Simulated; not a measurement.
Single-point calculation, with input and output: Ti

- system: Ti (P6₃/mmc, 2 atoms in the cell)
- method: DFT, LDA, plane waves, PAW

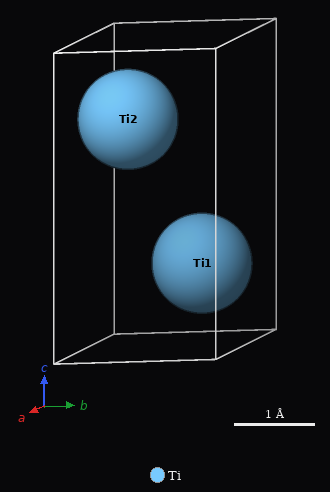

*The input geometry (ball-and-stick view of the cell of the calculation, seen slightly off an axis; atoms are numbered from 1 in the order of the input).*

Input:
```yaml
crystal:
  lattice:
    - [2.0521093532, 0.0, 0.0]
    - [-1.0260546766, 1.7771788313, 0.0]
    - [0.0, 0.0, 3.9751815412]
  atoms:
    - { symbol: TIx, position: [0.3333333333, 0.6666666667, 0.25] }
    - { symbol: Ti, position: [0.6666666667, 0.3333333333, 0.75] }
kpoints:
  mp_grid: { grid: [15, 15, 8] }
  band_path:
    path:
      - [0.0, 0.0, 0.0]
      - [0.5, 0.0, 0.0]
      - [0.3333333333, 0.3333333333, 0.0]
      - [0.0, 0.0, 0.0]
      - [0.0, 0.0, 0.5]
      - [0.5, 0.0, 0.5]
      - [0.3333333333, 0.3333333333, 0.5]
      - [0.0, 0.0, 0.5]
      - [0.5, 0.0, 0.5]
    npoints: 8
scf:
  occupations: { method: fermi_dirac, width: 0.05 }
  max_iter: 75
hamiltonian:
  xc: lda
  pseudopotentials: { kind: paw }
output:
  forces: true
  stress: true
  eigenvalues: true
  populations: true
```

Machine: 1 thread of Arm Neoverse V1, 112 GiB of memory available, shared host.

Command:
```bash
dft run input.yaml --threads 1 --pin off --max-ram 2048MiB --backend cpu --events-out ev --progress --plain --runs-dir out
```

Log:
```
Error: YAML parse error: error: line 7 column 17: `TIx` is not an element symbol (H … Og, case-exact)
 --> <input>:7:17
  |
5 |     - [0.0, 0.0, 3.9751815412]
6 |   atoms:
7 |     - { symbol: TIx, position: [0.3333333333, 0.6666666667, 0.25] }
  |                 ^ `TIx` is not an element symbol (H … Og, case-exact)
8 |     - { symbol: Ti, position: [0.6666666667, 0.3333333333, 0.75] }
9 | kpoints:
  |
```

Outcome:

| quantity | value |
| --- | --- |
| outcome | refused by the program |
| space group (tolerance 0.01 Å) | P6₃/mmc (194) |

A setting was made wrong on purpose: an unknown element (`crystal.atoms[0].symbol`). The program refused the input: “YAML parse error: error: line 7 column 17: `TIx` is not an element symbol (H … Og, case-exact) --> <input>:7:17 | 5 | - [0.0, 0.0, 3.9751815412] 6 | atoms: 7 | - { symbol: TIx, position: [0.3333333333, 0.6666666667, 0.25] } | ^ `TIx` is not an element symbol (H … Og, case-exact) 8 | - { symbol: Ti, position: …”

The run behind this (2 atoms in its input) lasted 0.02 s of wall time on one thread of Arm Neoverse V1. The machine was shared with other jobs. The program was a development build.
